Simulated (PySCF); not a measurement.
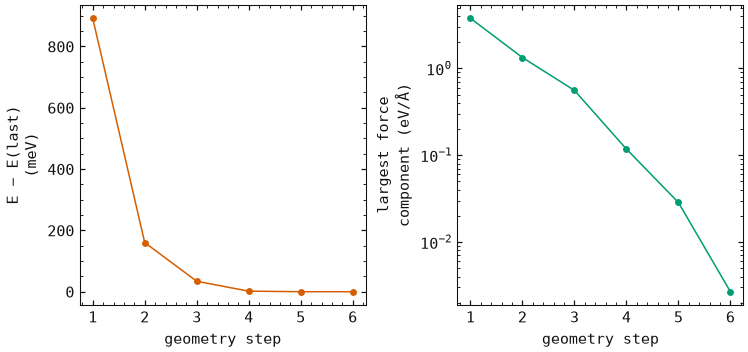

History of a geometry optimisation. The start has point group C2v, which is kept. A held symmetry can leave a saddle point.

- system: BrH3 molecule
- method: RKS-based PBE0, Br def2-TZVP, H def2-TZVP; non-relativistic Hamiltonian; density fitting in PySCF 2.14.0

How did the optimisation end?

Answer. The optimisation met its thresholds at geometry 6, counting the start as the first. The energy fell by about 890 meV from the first step to the last. The largest force component goes from about 3.8 eV/Å at the start to 2.7 × 10⁻³ eV/Å at the end.

Time and hardware: the PySCF run behind this (4 atoms in its input) needed 2.4 s (wall time) on 4 threads (processor not recorded).
